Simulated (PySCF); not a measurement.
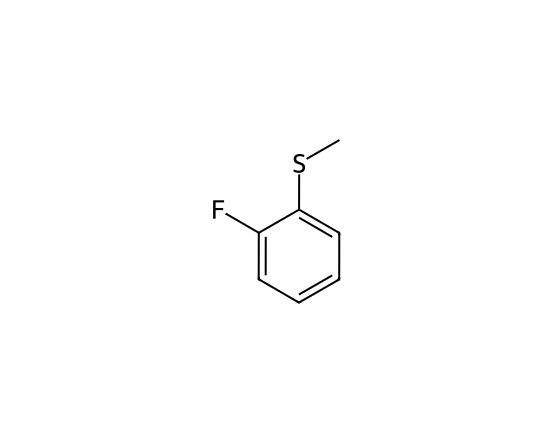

Computed geometry: GFN2-xTB optimisation. No frequency run is at hand to confirm it as a minimum. Level of theory: CAM-B3LYP/def2-SVPD, gas phase (PySCF 2.14.0). Excitations: vertical, linear response.

What does the calculation give?

The species is C7H7FS (`CSc1ccccc1F`).
- dipole moment: 2.82 D
- HOMO energy (Kohn–Sham orbital): −7.43 eV
- LUMO energy (Kohn–Sham orbital): 0.53 eV
- HOMO–LUMO gap: 7.96 eV
- mean static polarisability: 102.5 bohr³
- lowest vertical singlet excitation: 5.00 eV
- its oscillator strength: 0.049
- brightest of the 8 lowest singlets: 6.68 eV
- its oscillator strength: 0.37

Time and hardware: the TDDFT CAM-B3LYP/def2-SVPD run behind this (16 atoms in its input) took 42 s on one thread (processor not recorded).
